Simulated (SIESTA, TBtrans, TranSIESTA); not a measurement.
# 5 layers of CaO(001) between Li(100) leads: electron transport, part 2 of 6

How does 5 layers of CaO(001) between Li(100) leads carry current as the voltage rises? The current runs along the third cell vector; the first and last atoms are layers of the leads.

SIESTA 5.4.2, TranSIESTA 5.4.2 and TBtrans 5.4.2; LDA, numerical atomic orbitals (SZP), PseudoDojo norm-conserving files converted to PSML; Green functions with half-infinite leads (the session's first sound run).

So far. Step 2 (The electrode): SIESTA lists orbital radii in bohr. The longest on the lead's atoms, 9.02 bohr, is 4.77 Å, so two such orbitals overlap up to 9.55 Å; the nearest atoms of layers two apart are 8.94 Å apart. The projectors of the pseudopotentials let the Hamiltonian reach a little farther than the overlap.

**3. Self-consistent junction, 0 V**

This step: LDA, numerical atomic orbitals (SZP), PseudoDojo norm-conserving files converted to PSML; open system by non-equilibrium Green functions (TranSIESTA 5.4.2).

Now the junction itself. A periodic cycle gives a start, then the density is found from Green functions with open boundaries, summed on a complex contour that starts below the deepest valence shell.

Input file DEV.fdf:

```
SystemLabel DEV
NumberOfAtoms 23
NumberOfSpecies 3
%block ChemicalSpeciesLabel
  1 3 Li
  2 8 O
  3 20 Ca
%endblock ChemicalSpeciesLabel
LatticeConstant 1.0 Ang
%block LatticeVectors
  3.440000 0.000000 0.000000
  0.000000 3.440000 0.000000
  0.000000 0.000000 34.320000
%endblock LatticeVectors
AtomicCoordinatesFormat Ang
%block AtomicCoordinatesAndAtomicSpecies
  0.000000 0.000000 0.860000 1
  1.720000 1.720000 2.580000 1
  0.000000 0.000000 4.300000 1
  1.720000 1.720000 6.020000 1
  0.000000 0.000000 7.740000 1
  1.720000 1.720000 9.460000 1
  1.720000 1.720000 11.460000 2
  0.000000 0.000000 11.460000 3
  0.000000 0.000000 13.880000 2
  1.720000 1.720000 13.880000 3
  1.720000 1.720000 16.300000 2
  0.000000 0.000000 16.300000 3
  0.000000 0.000000 18.720000 2
  1.720000 1.720000 18.720000 3
  1.720000 1.720000 21.140000 2
  0.000000 0.000000 21.140000 3
  1.720000 1.720000 23.140000 1
  0.000000 0.000000 24.860000 1
  1.720000 1.720000 26.580000 1
  0.000000 0.000000 28.300000 1
  1.720000 1.720000 30.020000 1
  0.000000 0.000000 31.740000 1
  1.720000 1.720000 33.460000 1
%endblock AtomicCoordinatesAndAtomicSpecies
XC.Functional LDA
XC.Authors PW92
PAO.BasisSize SZP
PAO.EnergyShift 0.01 Ry
PAO.SplitNorm 0.15
Mesh.Cutoff 300 Ry
ElectronicTemperature 300 K
Spin non-polarized
MaxSCFIterations 200
SCF.MustConverge true
SCF.DM.Tolerance 0.002
SCF.H.Tolerance 0.03 eV
TS.SCF.DM.Tolerance 0.0001
TS.SCF.H.Tolerance 2.205e-04 Ry
SCF.Mixer.Method Pulay
SCF.Mixer.Weight 0.05
SCF.Mixer.History 10
WriteMullikenPop 1
PAO.Polarization.NonPerturbative true
%block kgrid.MonkhorstPack
  8 0 0 0.0
  0 8 0 0.0
  0 0 2 0.0
%endblock kgrid.MonkhorstPack
%block TS.Elecs
  Left
  Right
%endblock TS.Elecs
%block TS.Elec.Left
  HS ELEC.TSHS
  DM-init bulk
  chemical-potential Left
  semi-inf-direction -A3
  electrode-position 1
  bulk true
  Eta 0.0001 eV
  Out-of-core true
  tbt.Out-of-core false
%endblock TS.Elec.Left
%block TS.Elec.Right
  HS ELEC.TSHS
  DM-init bulk
  chemical-potential Right
  semi-inf-direction +A3
  electrode-position end -1
  bulk true
  Eta 0.0001 eV
  Out-of-core true
  tbt.Out-of-core false
%endblock TS.Elec.Right
%block TS.ChemPots
  Left
  Right
%endblock TS.ChemPots
%block TS.ChemPot.Left
  mu V/2
  contour.eq
    begin
      C-Left
      T-Left
    end
%endblock TS.ChemPot.Left
%block TS.Contour.C-Left
  part circle
  from -70.0 eV + V/2 to -10 kT + V/2
  points 40
  method g-legendre
%endblock TS.Contour.C-Left
%block TS.Contour.T-Left
  part tail
  from prev to inf
  points 10
  method g-fermi
%endblock TS.Contour.T-Left
%block TS.ChemPot.Right
  mu -V/2
  contour.eq
    begin
      C-Right
      T-Right
    end
%endblock TS.ChemPot.Right
%block TS.Contour.C-Right
  part circle
  from -70.0 eV - V/2 to -10 kT - V/2
  points 40
  method g-legendre
%endblock TS.Contour.C-Right
%block TS.Contour.T-Right
  part tail
  from prev to inf
  points 10
  method g-fermi
%endblock TS.Contour.T-Right
TS.Elecs.Neglect.Principal true
TS.Contours.Eq.Pole 2.5 eV
%block TS.Contours.nEq
  neq
%endblock TS.Contours.nEq
%block TS.Contour.nEq.neq
  part line
  from -|V|/2 - 5 kT to |V|/2 + 5 kT
  delta 0.02 eV
  method mid-rule
%endblock TS.Contour.nEq.neq
Diag.ParallelOverK true
SaveElectrostaticPotential true
DM.UseSaveDM true
SolutionMethod transiesta
TS.Voltage 0 eV
TS.SCF.dQ.Converge false
TS.Contours.nEq.Eta 0.005 eV
```

Run with:

```
> OMP_NUM_THREADS=1 mpirun -n 4 siesta DEV.fdf > main.scf0.out
```

Log:

```text
[set-up: chosen lines alone; mixer, timer, moment and ruler lines and repeats of a warning are left out throughout]
                           *  WELCOME TO SIESTA  *
reinit: Reading from file DEV.fdf
reinit: System Label: DEV
Semicore shell(s) with  2 electrons included in the valence for Li
Semicore shell(s) with  8 electrons included in the valence for Ca
# WARNING: This information might be incomplete!
siesta: System type = bulk
initatomlists: Number of atoms, orbitals, and projectors:     23   150   259
redata: Spin configuration                          = none
redata: Mesh Cutoff                                 =   300.0000 Ry
redata: Max. number of SCF Iter                     =      200
Total number of electrons:   119.000000
siesta: k-grid: Number of k-points = 77
Electrode: Left has very few k-points in the semi-infinite direction, at least 20 is recommended.
ts: Voltage                                         =    0.0000 Volts
ts: Electronic temperature                          =  300.000000 K
ts: Solution method                                 =    BTD
ts:           >> Electrodes <<
ts: >> Left
ts:   Semi-infinite direction for electrode         = negative wrt. E3
ts:   Chemical shift                                =    0.000000 eV
ts:   Electronic temperature                        =  300.000000 K
ts:   Bulk H, S in electrode region                 =    T
ts: >> Right
ts:   Semi-infinite direction for electrode         = positive wrt. E3
ts:   Chemical shift                                =    0.000000 eV
ts:   Electronic temperature                        =  300.000000 K
ts:   Bulk H, S in electrode region                 =    T
ts:            >> Residual contour <<
ts:    Number of poles                              =   16
ts:          >> Equilibrium contour <<
 Left principal cell is extending out with 64 elements:
    Atom 4 connects with atom 1
    Orbital 19 connects with orbital 4
    Hamiltonian value: |H(19,1964)|@R=2 =  0.282E-02 eV
    Overlap          :  S(19,1964)|@R=2 = -0.951E-05
 Right principal cell is extending out with 64 elements:
    Atom 1 connects with atom 4
    Orbital 4 connects with orbital 19
    Hamiltonian value: |H(4,2959)|@R=-2 =  0.282E-02 eV
    Overlap          :  S(4,2959)|@R=-2 = -0.951E-05
Attempting to read DM, EDM from TSDE file... Failed...
Attempting to read DM from file... Failed...
transiesta: Initialization run using siesta
InitMesh: MESH = 36 x 36 x 360 = 466560
InitMesh: Mesh cutoff (required, used) =   300.000   302.684 Ry
[...]
iscf     Eharris(eV)        E_KS(eV)     FreeEng(eV)     dDmax    Ef(eV) dHmax(eV)
   scf:    1    -9907.212794   -10006.463296   -10006.481766  1.718614 -6.128569 23.344672
   scf:    2    -9995.142650   -10007.117875   -10007.140902  0.060259 -6.496339 33.319890
   scf:    3   -10013.998578   -10013.090626   -10013.109252  0.023916 -6.224323  6.832903
   scf:    4   -10025.607144   -10019.870733   -10019.888468  0.191244 -6.201671  5.671778
   scf:    5   -10024.973980   -10023.985793   -10024.001750  0.404451 -6.216154  8.198141
   scf:    6   -10023.926330   -10023.956673   -10023.972589  0.001800 -6.214847  8.601601
   scf:    7    -6308.936050    -8765.926206    -8765.967212  0.616872 -5.060960503.663437
   scf:    8   -10222.223019   -10013.433679   -10013.454275  0.511932 -6.116196 41.850964
   scf:    9   -10017.442516   -10023.545240   -10023.563986  0.243184 -6.296092 11.987164
mix: Pulay -- inversion failed, > SVD [rank/size] 6 / 8
   scf:   10   -10024.458665   -10024.345231   -10024.362818  0.056261 -6.252711  1.218559
   scf:   11   -10024.336381   -10024.342363   -10024.360143  0.004104 -6.257121  1.733285
   scf:   12   -10024.040262   -10024.242086   -10024.260541  0.074416 -6.215942  2.803576
   scf:   13   -10022.057872   -10023.412678   -10023.431835  0.037147 -6.291079 13.093891
   scf:   14   -10024.694980   -10024.312290   -10024.330987  0.076969 -6.264641  3.672250
   scf:   15   -10024.287665   -10024.300459   -10024.319234  0.003037 -6.265159  4.026609
   scf:   16   -10024.313051   -10024.307439   -10024.326176  0.003729 -6.260927  3.745941
   scf:   17   -10024.297286   -10024.302576   -10024.321376  0.001626 -6.262085  3.946025
   scf:   18   -10024.281367   -10024.294826   -10024.313587  0.013297 -6.266724  4.119960
   scf:   19   -10024.260241   -10024.277962   -10024.296781  0.000800 -6.268485  4.553083
   scf:   20   -10024.381548   -10024.368101   -10024.386551  0.008079 -6.257730  0.327554
   scf:   21   -10024.368942   -10024.368664   -10024.387105  0.001658 -6.257523  0.097338
   scf:   22   -10024.369345   -10024.369149   -10024.387550  0.005149 -6.257187  0.160716
   scf:   23   -10024.369330   -10024.369537   -10024.387879  0.001173 -6.256484  0.227128
   scf:   24   -10024.359656   -10024.366747   -10024.384951  0.003261 -6.252718  0.876594
[... further lines left out ...]
ts-q:    94.483    11.410     0.529    11.410     0.597  0.192E-01
ts-scf:    5   -10158.964631   -10158.534285   -10158.534285  0.003161 -6.253730  0.430453
ts-q:    94.462    11.410     0.518    11.410     0.591 -0.182E-01
ts-scf:    6   -10157.691935   -10158.127926   -10158.127926  0.002619 -6.253730  0.461921
ts-q:    94.464    11.410     0.518    11.410     0.594 -0.135E-01
ts-scf:    7   -10158.203388   -10158.164413   -10158.164413  0.000496 -6.253730  0.333345
ts-q:    94.485    11.410     0.525    11.410     0.602  0.229E-01
ts-scf:    8   -10158.836698   -10158.489440   -10158.489440  0.002461 -6.253730  0.339341
ts-q:    94.475    11.410     0.521    11.410     0.599  0.503E-02
ts-scf:    9   -10158.099792   -10158.301953   -10158.301953  0.001093 -6.253730  0.058358
ts-q:    94.473    11.410     0.521    11.410     0.598  0.213E-02
ts-scf:   10   -10158.227224   -10158.265766   -10158.265766  0.000426 -6.253730  0.080240
ts-q:    94.472    11.410     0.519    11.410     0.598 -0.894E-03
ts-scf:   11   -10158.183790   -10158.226000   -10158.226000  0.000440 -6.253730  0.052028
ts-q:    94.474    11.410     0.521    11.410     0.598  0.384E-02
ts-scf:   12   -10158.350625   -10158.286604   -10158.286604  0.000443 -6.253730  0.049972
ts-q:    94.473    11.410     0.520    11.410     0.599  0.260E-02
ts-scf:   13   -10158.242439   -10158.264993   -10158.264993  0.000269 -6.253730  0.009195
ts-q:    94.473    11.410     0.520    11.410     0.598  0.191E-02
ts-scf:   14   -10158.251806   -10158.258654   -10158.258654  0.000041 -6.253730  0.004232
ts-q:    94.473    11.410     0.520    11.410     0.599  0.245E-02
ts-scf:   15   -10158.277453   -10158.267853   -10158.267853  0.000155 -6.253730  0.011128
ts-q:    94.473    11.410     0.520    11.410     0.598  0.193E-02
ts-scf:   16   -10158.258271   -10158.263256   -10158.263256  0.000045 -6.253730  0.000551
SCF Convergence by DM+H criterion
max |DM_out - DM_in|         :     0.0000450132
max |H_out - H_in|      (eV) :     0.0005514310
     Q(TS) - Q(dev)          :     0.0019291112
SCF cycle converged after 16 iterations
[...]
siesta: E_KS(eV) =           -10024.4076
[...]
Max    0.654580    constrained
[...]
Max    0.654580    constrained
[...]
transiesta: Charge distribution, target =    119.00000
Total charge                  [Q]  :    119.00193
Device                        [D]  :     94.47280
Left                          [E1] :    11.41047
Left                 / device [C1] :     0.52033
Right                         [E2] :    11.41047
Right                / device [C2] :     0.59832
Other                         [O]  :      0.58953
Excess charge                [dQ]  :  1.92911E-03
[...]
siesta: Final energy (eV):
siesta:  Band Struct. =   -3401.726564
siesta:       Kinetic =    5198.706720
siesta:       Hartree =   34298.444389
siesta:         Edftu =       0.000000
siesta:       Eso     =       0.000000
siesta:    Ext. field =       0.000000
siesta:         Exch. =   -1904.527775
siesta:         Corr. =    -216.307650
siesta:     Bulk bias =       0.000000
siesta:   Exch.-corr. =   -2120.835425
siesta:  Ion-electron =  -74873.338509
siesta:       Ion-ion =   27472.615186
siesta:       Ekinion =       0.000000
siesta: D3 dispersion =       0.000000
siesta:         Total =  -10024.407638
ts:         E-dN  =       0.000000
ts:     Band Stru =   -2509.181795
ts:       Kinetic =    4073.694309
ts:      Ion-elec =  -73882.181715
ts:         Total =  -10158.263256
siesta:         Fermi =      -6.253730
siesta: Atomic forces (eV/Ang):
siesta:      1    0.000000    0.000000   -0.014126
siesta:      2   -0.000000    0.000000    0.024139
siesta:      3    0.000000   -0.000000   -0.028665
siesta:      4   -0.000000    0.000000   -0.052010
siesta:      5    0.000000   -0.000000    0.019606
siesta:      6    0.000000    0.000000    0.182577
siesta:      7   -0.000000   -0.000000   -0.228189
siesta:      8    0.000000    0.000000   -0.654580
siesta:      9   -0.000000   -0.000000   -0.020707
siesta:     10   -0.000000    0.000000   -0.067766
siesta:     11   -0.000000   -0.000000    0.001734
siesta:     12    0.000000    0.000000   -0.000199
siesta:     13   -0.000000   -0.000000    0.019833
siesta:     14   -0.000000    0.000000    0.067520
siesta:     15   -0.000000   -0.000000    0.229343
siesta:     16    0.000000    0.000000    0.653329
siesta:     17    0.000000    0.000000   -0.183869
siesta:     18   -0.000000   -0.000000    0.063503
siesta:     19   -0.000000   -0.000000    0.017969
siesta:     20   -0.000000    0.000000   -0.026086
siesta:     21    0.000000    0.000000   -0.003413
siesta:     22   -0.000000    0.000000    0.004591
siesta:     23    0.000000    0.000000   -0.003952
siesta: ----------------------------------------
siesta:    Tot    0.000000   -0.000000    0.000583
[...]
WARNING: BASIS_ENTHALPY and BASIS_HARRIS_ENTHALPY files are deprecated. They will be removed in future releases.
[...]
Mulliken Atomic Populations:
Atom #   charge [q] valence [e]  Species
     1     0.000230    2.999770  Li
     2    -0.002516    3.002516  Li
     3     0.007178    2.992822  Li
     4     0.029707    2.970293  Li
     5     0.015353    2.984647  Li
     6    -0.107231    3.107231  Li
     7    -0.614504    6.614504  O
     8     0.709351    9.290649  Ca
     9    -0.635393    6.635393  O
    10     0.616058    9.383942  Ca
    11    -0.631780    6.631780  O
    12     0.592544    9.407456  Ca
    13    -0.635421    6.635421  O
    14     0.615968    9.384032  Ca
    15    -0.614521    6.614521  O
    16     0.708793    9.291207  Ca
    17    -0.107331    3.107331  Li
    18     0.004861    2.995139  Li
    19     0.051120    2.948880  Li
    20    -0.001822    3.001822  Li
    21    -0.001835    3.001835  Li
    22    -0.000612    3.000612  Li
    23    -0.000127    3.000127  Li
--------------------
 Total    -0.001929
[...]
Job completed
Job completed
```

The job ended after 63 s (4 MPI ranks of Arm Neoverse V1, shared host; peak memory 0.93 GiB).

Numbers from this step:

```
orbitals                         : 150
excess charge of the open region : 0.00193 e
```

The potential energy less E_F, planar mean oscillates, so the rows of the table below give means over windows of 1.72 Å about each position, cut where the curve ends. Its first 14 maxima inside the range that stand out by 2 % of the span (Å: eV): 1.7: 0.607, 3.4: 0.622, 5.1: 0.616, 6.9: 0.460, 8.6: 0.944, 10.1: -1.06, 12.7: -2.02, 15.1: -2.03, 17.5: -2.03, 19.9: -2.03, 22.4: -1.08, 24.0: 0.945, 25.7: 0.502, 27.5: 0.604. Its first 14 minima: 1.0: -1.55, 2.7: -1.54, 4.4: -1.53, 6.1: -1.66, 7.6: -1.44, 9.5: -2.12, 11.4: -21.7, 13.9: -21.6, 16.2: -21.0, 18.7: -21.6, 21.2: -21.6, 23.0: -2.05, 24.9: -1.50, 26.6: -1.67.

Electrostatic, planar mean. Table of potential energy less E_F, planar mean by z; means over each step:

| z (Å) | potential energy less E_F, planar mean (eV) |
| --- | --- |
| 0.86 | -0.414 |
| 2.58 | -0.400 |
| 4.30 | -0.387 |
| 6.02 | -0.490 |
| 7.74 | -0.290 |
| 9.46 | -0.944 |
| 11.18 | -11.4 |
| 12.90 | -6.31 |
| 14.62 | -8.49 |
| 16.34 | -11.9 |
| 18.06 | -9.26 |
| 19.78 | -5.77 |
| 21.50 | -11.0 |
| 23.22 | -0.847 |
| 24.94 | -0.293 |
| 26.66 | -0.452 |
| 28.38 | -0.445 |
| 30.10 | -0.447 |
| 31.82 | -0.435 |
| 33.54 | -0.539 |

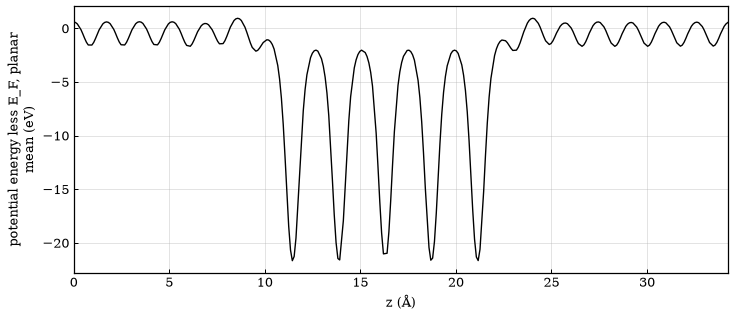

Potential energy less E_F, planar mean, plotted against z.

The open region is not held to a fixed charge; it ends 0.0019 electron over neutrality, which is small.

(Continued in part 3 of 6.)

[Logs are printed without paths, hosts, clocks, repeated set-up lines and the standing remarks that a program may print on its own settings, such as how far it seeks lower states.]

[Hosts, paths, dates, database ids (printed as entryN), source tags and the programs' standing remarks are cut or masked in the printed files.]

[The hand estimate by Mott's formula is printed only where it lies within 25 % of the full integral.]
